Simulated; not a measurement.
# Mn: one candidate structure, part 2 of 3

Aim: relax Mn from this start, beta-tungsten (A15) type (Pm-3n, No. 223), and see where it ends.

DFT r2SCAN, scalar-relativistic, plane waves, PAW.

### Step 3. Coarse relaxation

The input, input.yaml:

```yaml
crystal:
  lattice:
    - [4.7264790206, 0.0, 0.0]
    - [0.0, 4.7264790206, 0.0]
    - [0.0, 0.0, 4.7264790206]
  atoms:
    - { symbol: Mn, position: [0.5, 0.5, 0.5], spin: 3.69 }
    - { symbol: Mn, position: [0.0, 0.0, 0.0], spin: 3.69 }
    - { symbol: Mn, position: [0.25, 0.0, 0.5], spin: 3.76 }
    - { symbol: Mn, position: [0.5, 0.25, 0.0], spin: 3.76 }
    - { symbol: Mn, position: [0.5, 0.75, 0.0], spin: 3.76 }
    - { symbol: Mn, position: [0.75, 0.0, 0.5], spin: 3.76 }
    - { symbol: Mn, position: [0.0, 0.5, 0.75], spin: 3.76 }
    - { symbol: Mn, position: [0.0, 0.5, 0.25], spin: 3.76 }
basis:
  ecutwfc: 500
kpoints:
  mp_grid: { grid: [4, 4, 4] }
hamiltonian:
  xc: r2scan
scf:
  occupations: { method: gaussian, width: 0.1 }
  lower_state_search: "off"
output:
  forces: true
  stress: true
  eigenvalues: true
  populations: true
magnetization:
  spin_polarized: true
relax:
  adjacent_minimum: "off"
  f_tol: 0.04
  max_steps: 70
  cell: { stress_tol: 0.4 }
```

Standard output:

```text
Warning: RAYON_NUM_THREADS=1 ignored (pool sized by the plan → 1); use --threads N
Engine: dft, x86_64-unknown-linux-gnu
Pseudopotentials: kind: paw
Pseudopotential: Mn, paw, valence charge 15, recommended cutoff 500 eV (meta_gga), Mn.paw
Functional definition: r2SCAN
  parameter k0 = 0.174
  parameter k1 = 0.065
  parameter a1 = 4.9479
  exchange = r2scan_x(k0 = k0, k1 = k1, a1 = a1)
  correlation = r2scan_c
Crystal: 8 atoms, lattice volume = 105.588 Å³
Basis set: ecut = 500 eV, 2721 PW (Γ), exchange–correlation on 144×144×144 points (64 copies of the dense FFT grid, shifted against one another)
Bands: 90, of which v1, the nominal top of the filled ones, is band 60 counted from 1 (59 counted from 0)
Symmetry: 48 space group operations
Space group: Pm-3n (ITA 223), of the structure as read, at distance tolerance 4.7e-5 Å
Magnetic group: BNS 223.104 (UNI 1606), of the structure as read, at distance tolerance 4.7e-5 Å
k-points: 10 of 64
Non-local potential: Mn, projectors of the file, l = 0: 3, l = 1: 2, l = 2: 3, l = 3: 1
PAW form: soft (Blöchl's): semilocal exchange-correlation on the pseudo side does not see the compensation charge
PAW frozen core: Mn, regenerated for the run's functional (the file was generated under x = pbe(κ = 0.804, μ = 0.2195149727645171), c = pbe(β = 0.06672455060314922))
PAW one-centre angular grid: Mn, 590 points (default); XC on 160 Gauss nodes
Initial density: superposition of atomic densities (chi_scale 0.1, normalization cell)
Starting moments: Σ|m| = 29.94 μB on 8 of 8 sites
Initial wavefunctions: pseudopotential atomic-orbital guess
Functional: x = r2scan, c = r2scan; τ floored in thin density (d = 2e-4 eV/Å³)
iter 1 solved again at ethr=1.41e-4 eV; its pass at ethr=3.10e-3 eV (dr2=1.70e-1 eV) is discarded
SCF iter   1: F=-31227.027615 eV  HF=-31225.846010 eV  |F-HF|=1.18e0  |Δ(HF+E_count)|=         —  Δρ=1.91e-2 (↑1.22e-2 ↓1.91e-2)  dr2=1.71e-1  dr2_τ=5.13e-2  dr2_m=1.78e-1  M=28.082 μB ∫|m|=28.092 μB  β_m=1.20  ethr=1.41e-4  ⟨swp⟩=2.1  Hψ=9232  notcnv=0
Mixer restart at iter 1: flushing history
preconditioner: auto → Kerker (q_TF=auto, 2.787 Å⁻¹)  [metal: Δε(μ)=0.008 eV  Ē_g=8.107 eV  σ=0.100 eV  W_gap=0.04  n_scr=32 (ndim 8)  ℏωp=27.0 eV  f_vac=0.000  D(μ)=16.80/eV (n_scr^D=256)]
spin=Collinear: Kerker preconditioning applied to the charge; magnetization (m = ρ↑ − ρ↓) channel mixes plain (no charge-response kernel on spin).
spin-set hold released at iteration 1 (the charge has settled, or the pull on large starting moments outlasts its swing): the magnetisation degrees of freedom join the quasi-Newton model from the next iteration; the mixer history was flushed
SCF iter   2: F=-31227.384423 eV  HF=-31227.216370 eV  |F-HF|=1.68e-1  |Δ(HF+E_count)|=    1.37e0  Δρ=9.14e-3 (↑8.48e-3 ↓9.14e-3)  dr2=1.01e-1  dr2_τ=1.43e-3  dr2_m=1.83e-2  M=27.531 μB ∫|m|=27.809 μB  β_m=1.20  ethr=1.41e-4  ⟨swp⟩=2.5  Hψ=3784  notcnv=0  κ⁻¹=1.0e0(r=1)
SCF iter   3: F=-31227.431044 eV  HF=-31227.312575 eV  |F-HF|=1.18e-1  |Δ(HF+E_count)|=   9.62e-2  Δρ=6.64e-3 (↑6.60e-3 ↓6.64e-3)  dr2=6.62e-2  dr2_τ=1.10e-3  dr2_m=2.93e-3  M=27.574 μB ∫|m|=27.951 μB  β_m=1.20  ethr=8.45e-5  ⟨swp⟩=2.0  Hψ=3100  notcnv=0  defer=136  κ⁻¹=6.6e-2(r=2)
SCF iter   4: F=-31227.461347 eV  HF=-31227.412110 eV  |F-HF|=4.92e-2  |Δ(HF+E_count)|=   9.95e-2  Δρ=4.77e-3 (↑4.77e-3 ↓3.83e-3)  dr2=3.13e-2  dr2_τ=5.60e-4  dr2_m=1.85e-3  M=27.838 μB ∫|m|=28.214 μB  β_m=1.20  ethr=5.51e-5  ⟨swp⟩=2.5  Hψ=3044  notcnv=0  defer=136  κ⁻¹=2.4e-2(r=3)
SCF iter   5: F=-31227.476637 eV  HF=-31227.464327 eV  |F-HF|=1.23e-2  |Δ(HF+E_count)|=   5.22e-2  Δρ=1.78e-3 (↑1.65e-3 ↓1.78e-3)  dr2=7.55e-3  dr2_τ=1.45e-4  dr2_m=7.51e-5  M=28.141 μB ∫|m|=28.487 μB  β_m=1.20  ethr=2.61e-5  ⟨swp⟩=2.0  Hψ=3335  notcnv=0  defer=171  κ⁻¹=9.7e-3(r=4)
SCF iter   6: F=-31227.480137 eV  HF=-31227.477171 eV  |F-HF|=2.97e-3  |Δ(HF+E_count)|=   1.28e-2  Δρ=8.93e-4 (↑8.93e-4 ↓7.46e-4)  dr2=1.23e-3  dr2_τ=3.63e-5  dr2_m=2.01e-4  M=28.172 μB ∫|m|=28.522 μB  β_m=1.20  ethr=6.29e-6  ⟨swp⟩=2.0  Hψ=2999  notcnv=0  defer=171  κ⁻¹=6.1e-3(r=5)
SCF iter   7: F=-31227.481109 eV  HF=-31227.479838 eV  |F-HF|=1.27e-3  |Δ(HF+E_count)|=   2.67e-3  Δρ=5.53e-4 (↑4.76e-4 ↓5.53e-4)  dr2=3.90e-4  dr2_τ=1.37e-5  dr2_m=5.33e-5  M=28.203 μB ∫|m|=28.555 μB  β_m=1.20  ethr=1.03e-6  ⟨swp⟩=2.0  Hψ=2840  notcnv=0  defer=171  κ⁻¹=4.3e-4(r=6)
SCF iter   8: F=-31227.481451 eV  HF=-31227.481073 eV  |F-HF|=3.79e-4  |Δ(HF+E_count)|=   1.23e-3  Δρ=2.94e-4 (↑2.66e-4 ↓2.94e-4)  dr2=1.29e-4  dr2_τ=3.24e-6  dr2_m=1.46e-5  M=28.222 μB ∫|m|=28.574 μB  β_m=1.20  ethr=3.25e-7  ⟨swp⟩=2.0  Hψ=2624  notcnv=0  defer=171  κ⁻¹=9.7e-5(r=7)
SCF iter   9: F=-31227.481545 eV  HF=-31227.481561 eV  |F-HF|=1.56e-5  |Δ(HF+E_count)|=   4.88e-4  Δρ=1.67e-4 (↑1.67e-4 ↓7.87e-5)  dr2=2.67e-5  dr2_τ=4.03e-7  dr2_m=9.14e-6  M=28.246 μB ∫|m|=28.597 μB  β_m=1.20  ethr=1.08e-7  ⟨swp⟩=2.0  Hψ=2933  notcnv=0  defer=171  κ⁻¹=6.2e-5(r=8)
SCF iter  10: F=-31227.481564 eV  HF=-31227.481568 eV  |F-HF|=4.90e-6  |Δ(HF+E_count)|=   7.76e-6  Δρ=9.31e-5 (↑9.31e-5 ↓5.70e-5)  dr2=1.21e-5  dr2_τ=2.31e-7  dr2_m=2.27e-6  M=28.247 μB ∫|m|=28.598 μB  β_m=1.20  ethr=2.23e-8  ⟨swp⟩=1.5  Hψ=2083  notcnv=0  defer=171  κ⁻¹=3.6e-5(r=8)
SCF iter  11: F=-31227.481572 eV  HF=-31227.481568 eV  |F-HF|=3.93e-6  |Δ(HF+E_count)|=   6.07e-8  Δρ=6.24e-5 (↑6.24e-5 ↓2.57e-5)  dr2=2.82e-6  dr2_τ=4.12e-8  dr2_m=8.10e-7  M=28.247 μB ∫|m|=28.598 μB  β_m=1.20  ethr=1.01e-8  ⟨swp⟩=2.0  Hψ=2850  notcnv=0  defer=171  κ⁻¹=6.5e-6(r=8)
SCF iter  12: F=-31227.481572 eV  HF=-31227.481571 eV  |F-HF|=1.37e-6  |Δ(HF+E_count)|=   2.70e-6  Δρ=4.11e-5 (↑4.11e-5 ↓2.22e-5)  dr2=1.24e-6  dr2_τ=1.59e-8  dr2_m=5.87e-7  M=28.247 μB ∫|m|=28.598 μB  β_m=1.20  ethr=2.35e-9  ⟨swp⟩=1.9  Hψ=2218  notcnv=0  defer=171  κ⁻¹=1.0e-5(r=8)
SCF iter  13: F=-31227.481573 eV  HF=-31227.481573 eV  |F-HF|=1.66e-8  |Δ(HF+E_count)|=   1.88e-6  Δρ=9.25e-6 (↑9.25e-6 ↓8.50e-6)  dr2=7.97e-8  dr2_τ=3.22e-9  dr2_m=1.66e-8  M=28.248 μB ∫|m|=28.599 μB  β_m=1.20  ethr=8.33e-11  ⟨swp⟩=7.1  Hψ=8201  notcnv=0  κ⁻¹=1.1e-5(r=8)
SCF iter  14: F=-31227.481573 eV  HF=-31227.481573 eV  |F-HF|=5.63e-8  |Δ(HF+E_count)|=   2.43e-8  Δρ=5.66e-6 (↑5.52e-6 ↓5.66e-6)  dr2=4.04e-8  dr2_τ=1.81e-9  dr2_m=6.48e-10  M=28.248 μB ∫|m|=28.599 μB  β_m=1.20  ethr=6.64e-11  ⟨swp⟩=3.4  Hψ=4413  notcnv=0  κ⁻¹=1.4e-5(r=8)
SCF iter  15: F=-31227.481573 eV  HF=-31227.481573 eV  |F-HF|=2.26e-8  |Δ(HF+E_count)|=   6.70e-8  Δρ=1.84e-6 (↑1.84e-6 ↓1.58e-6)  dr2=4.16e-9  dr2_τ=1.37e-10  dr2_m=1.64e-10  M=28.248 μB ∫|m|=28.599 μB  ethr=3.36e-11  ⟨swp⟩=4.8  Hψ=5684  notcnv=0
SCF 1 converged in 15 iterations: F = -31227.481573 eV  dr2 = 4.16e-9
relax step   1: F+E_penalty+E_count = -31227.48157307 eV  Δ(F+E_penalty+E_count) = +0.000e0 eV  max|allowed force component| = 8.095e-17 eV/Å  Δτ_max = 0.0000 Å  P = +20.725 GPa  Ω = 105.588 Å³  (15 SCF iters, dr2 threshold 1.00e-7 eV, accepted)
[... 22 lines left out ...]
relax step   2: F+E_penalty+E_count = -31228.54520366 eV  Δ(F+E_penalty+E_count) = -1.064e0 eV  max|allowed force component| = 1.055e-16 eV/Å  Δτ_max = 0.0000 Å  P = +6.609 GPa  Ω = 118.272 Å³  energy of the carried Pulay correction = -8.383e-3 eV  (13 SCF iters, dr2 threshold 8.00e-7 eV, accepted)
[... 17 lines left out ...]
relax step   3: F+E_penalty+E_count = -31228.71568465 eV  Δ(F+E_penalty+E_count) = -1.705e-1 eV  max|allowed force component| = 7.748e-17 eV/Å  Δτ_max = 0.0000 Å  P = +2.271 GPa  Ω = 125.309 Å³  energy of the carried Pulay correction = -1.264e-2 eV  (11 SCF iters, dr2 threshold 8.00e-7 eV, accepted)
[... 17 lines left out ...]
relax step   4: F+E_penalty+E_count = -31228.74006190 eV  Δ(F+E_penalty+E_count) = -2.438e-2 eV  max|allowed force component| = 5.320e-17 eV/Å  Δτ_max = 0.0000 Å  P = -0.167 GPa  Ω = 129.336 Å³  energy of the carried Pulay correction = -1.496e-2 eV  (11 SCF iters, dr2 threshold 8.00e-7 eV, accepted)
[... 17 lines left out ...]
relax step   5: F+E_penalty+E_count = -31228.76367322 eV  Δ(F+E_penalty+E_count) = -2.361e-2 eV  max|allowed force component| = 7.683e-17 eV/Å  Δτ_max = 0.0000 Å  P = -0.087 GPa  Ω = 129.336 Å³  stress off target by 8.71e-2 GPa  SCF on the basis re-selected at this cell (its energy is not comparable with the rows above)  (11 SCF iters)
basis re-selected at this cell: Δ(F+E_penalty+E_count) = -2.361e-2 eV, ΔP = +0.080 GPa vs the last step (what re-selecting the basis moved, of the pressure what is left beyond the Pulay correction that the steps carried, after the strain that the cell walked since its last selection, with what the two solves' SCF thresholds leave and, on support functions, any second-order correction that the steps lacked; it is no measure of the basis error at this ecutwfc). The dense FFT grid was sized anew with the basis: this SCF ran on 40×40×40 points, the steps before it on 36×36×36, so part of this shift can come from that change (see relax.cell in the input reference). This SCF's stress stands 8.71e-2 GPa from its target on what of the cell is left free (relax.cell.stress_tol is 4.00e-1 GPa) and its largest allowed force component is 7.68e-17 eV/Å (relax.f_tol is 4.00e-2 eV/Å): within both
SCF converged after 11 iterations
Stability not checked: this state was not tested for a lower state beside it, because the mixer in use, unlike msr1, does not test its closes by its own steps (another_mixer; see scf.mixing.algorithm and scf.lower_state_search)
Magnetization: 31.2232 μB (75.6116 up, 44.3884 down)
Absolute magnetization: 31.8267 μB (∫|ρ↑−ρ↓|, with the PAW one-centre terms)
Spin contamination: 0.8953 ħ² per cell (⟨S²⟩ above its minimum at these occupations)
Per-site moments (μB) at R_I (Å): [(3.8591450921437938, 1.1661523193307726), (3.8591450921437893, 1.1661523193307723), (3.8049434814737584, 1.0430383432570596), (3.804943481473759, 1.0430383432570596), (3.8049434814737593, 1.0430383432570596), (3.804943481473758, 1.0430383432570596), (3.804943481473761, 1.0430383432570596), (3.804943481473761, 1.0430383432570596)]
Free energy (F): -31228.763673 eV
Harris-Foulkes:  -31228.763673 eV  (|F-HF|=8.84e-10)
Internal energy: -31228.727681 eV  (E = F + TS)
E sigma→0 (E₀):  -31228.745677 eV
Entropy (-TS):   -0.035993 eV (-4.499 meV/atom)
Fermi energy:    13.055029 eV
--- Per-component energies (eV) ---
  E_band       = -2248.794891
  E_kinetic    = 2400.548289
  E_local      = -16068.068696  (includes V_loc(G=0)·N_el)
  E_nonlocal   = 2010.898169
  E_hartree    = 6583.968388
  E_xc         = -859.355278
  E_vxc        = -1265.299734  (∫ρ·V_xc dr)
  E_paw        = -10524.787713  (= ΣΔE_a)
  E_vpaw       = -2582.140760  (= ΣTr[D̂ρ^β])
  E_aug_tail   = -0.000035  (compensation charges beyond the density's cutoff)
  E_vtau       = 87.330625  (kinetic-family band-sum trace: ∫τ·v_τ [+ j·A + Jᵃ·Aᵃ] dr)
  E_ewald      = -14769.666460
  E_core_change = -2.264345  (= ΣΔE_core)
  E_smearing   = -0.035993  (= −TS)
  E_closure    = -0.000000  (closes the sum)
  Σ components = -31228.763673   (vs F -31228.763673, Δ=0.00e0)
--- Forces (eV/Å), atoms counted from 1 ---
  atom   1  Mn    -0.00000000     0.00000000    -0.00000000
  atom   2  Mn     0.00000000     0.00000000     0.00000000
  atom   3  Mn    -0.00000000    -0.00000000     0.00000000
  atom   4  Mn     0.00000000     0.00000000     0.00000000
  atom   5  Mn    -0.00000000    -0.00000000    -0.00000000
  atom   6  Mn     0.00000000     0.00000000    -0.00000000
  atom   7  Mn     0.00000000     0.00000000    -0.00000000
  atom   8  Mn    -0.00000000    -0.00000000     0.00000000
  max |Σ_I F_I| component: 1.85e-17 eV/Å
--- Stress (GPa, compression-positive) ---
       -0.087108      -0.000000      -0.000000
       -0.000000      -0.087108       0.000000
       -0.000000       0.000000      -0.087108
  P = ⅓ Tr σ = -0.0871 GPa (-0.871 kbar)
--- Band table (eV; the first three rows and the last of 20) ---
  k-point 0 ↑: bands = ["-71.4059", "-71.3965", "-71.3965", "-71.3594", "-71.3594", "-71.3594", "-71.2658", "-71.2639", "-39.0276", "-39.0276", "-39.0088", "-38.9246", "-38.9246", "-38.9246", "-38.8768", "-38.8768", "-38.8768", "-38.8538", "-38.8538", "-38.8538", "-38.8411", "-38.8411", "-38.8411", "-38.7367", "-38.7367", "-38.7367", "-38.7288", "-38.7288", "-38.7288", "-38.6942", "-38.6942", "-38.6942", "5.1178", "8.0686", "8.0686", "8.6294", "8.9130", "9.0166", "9.0166", "9.0166", "9.3341", "9.3341", "9.3341", "9.4737", "9.4737", "9.4737", "9.7333", "9.8169", "9.8169", "9.9471", "9.9471", "10.2766", "10.2766", "10.2766", "10.3732", "10.3732", "10.3732", "10.9144", "10.9144", "10.9144", "10.9581", "10.9581", "10.9581", "11.2185", "11.2185", "11.2353", "11.2353", "11.6270", "11.6270", "11.6270", "11.7328", "11.7328", "11.7328", "13.2146", "13.2146", "13.2146", "14.5026", "14.5026", "14.5590", "19.0148", "19.0148", "19.0148", "19.0611", "19.0611", "20.0412", "20.0412", "20.0412", "20.6746", "20.6746", "20.6746"]
[... 3 lines left out ...]
--- Relaxed structure (4 steps of the walk, 4 accepted, 1 SCFs on fresh bases) ---
  F+E_penalty+E_count = -31228.76367322 eV   max|allowed force component| = 7.683e-17 eV/Å   (the final SCF, on the basis selected at the relaxed cell)
  cell:  # Å, volume = 129.3359 Å³
    - [5.057155603670593, 6.41976648129079e-35, 1.0271626370065257e-33]
    - [9.62964972193618e-34, 5.057155603670593, 1.2839532962581572e-34]
    - [3.081487911019577e-33, 1.2839532962581572e-34, 5.057155603670593]
  atoms:
    - { symbol: Mn, position: [0.49999999999999994, 0.49999999999999994, 0.49999999999999994] }
    - { symbol: Mn, position: [-6.52121846721501e-34, 9.753972850157086e-34, -6.154595575599551e-36] }
    - { symbol: Mn, position: [0.24999999999999997, -6.171573770290863e-34, 0.49999999999999994] }
    - { symbol: Mn, position: [0.49999999999999994, 0.24999999999999997, 1.1948404514008785e-34] }
    - { symbol: Mn, position: [0.49999999999999994, 0.7500000000000001, -9.444120797040694e-35] }
    - { symbol: Mn, position: [0.7500000000000001, -6.205530159673482e-34, 0.49999999999999994] }
    - { symbol: Mn, position: [3.470449108620401e-34, 0.49999999999999994, 0.7500000000000001] }
    - { symbol: Mn, position: [3.6062746661508765e-34, 0.49999999999999994, 0.24999999999999997] }
--- Löwdin populations: 8 sites ---
  site symbol       q [e]    m [muB]
     0     Mn     14.7464     3.9799
     1     Mn     14.7464     3.9799
     2     Mn     14.7160     4.0434
     3     Mn     14.7160     4.0434
     4     Mn     14.7160     4.0434
     5     Mn     14.7160     4.0434
     6     Mn     14.7160     4.0434
     7     Mn     14.7160     4.0434
  spilling = 0.018426 (of n_electrons = 120.000000)
```

It took 3.2 min on 1 thread of an x86-64 CPU, shared host; peak memory 0.87 GiB.

Step by step:

| step | energy from step 1 (eV/cell) | largest force component (eV/Å) | pressure (GPa) | volume (Å³) |
| --- | --- | --- | --- | --- |
| 1 | 0.0000 | 0.0000 | 20.73 | 105.59 |
| 2 | -1.0636 | 0.0000 | 6.61 | 118.27 |
| 3 | -1.2341 | 0.0000 | 2.27 | 125.31 |
| 4 | -1.2585 | 0.0000 | -0.17 | 129.34 |
| 5 | -1.2821 | 0.0000 | -0.09 | 129.34 |

Step 1 is the start. Step 5 repeats the geometry before it on a plane-wave basis chosen anew for that cell, so its energy need not be comparable with the rows above.

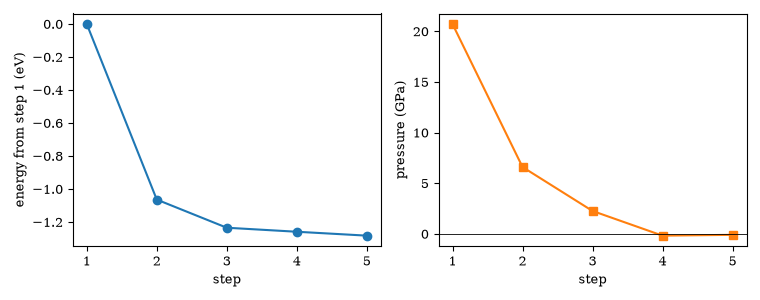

Energy and pressure along the relaxation.

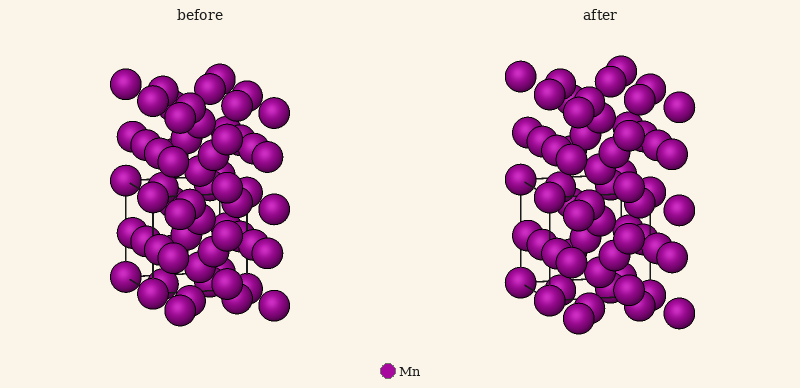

Before and after, at one scale.

|  | before | after | change |
| --- | --- | --- | --- |
| a (Å) | 4.726 | 5.057 | +7.0 % |
| b (Å) | 4.726 | 5.057 | +7.0 % |
| c (Å) | 4.726 | 5.057 | +7.0 % |
| volume (Å³/atom) | 13.20 | 16.17 | +22.5 % |
| shortest distance (Å) | 2.363 | 2.529 | +7.0 % |
| space group (0.01 Å) | Pm-3n | Pm-3n | same |

Forces and stress were held to the start's 48 operations: a distortion of lower symmetry was not tested.

By site:

```csv
atom,moment in the atom's sphere (μB),Löwdin electrons
Mn1,3.86,14.75
Mn2,3.86,14.75
Mn3,3.80,14.72
Mn4,3.80,14.72
Mn5,3.80,14.72
Mn6,3.80,14.72
Mn7,3.80,14.72
Mn8,3.80,14.72
```

The Löwdin counts miss 2.21 of the 120 electrons, which the atomic orbitals do not span, so they are no charges.

(Part 2 of 3 ends here.)
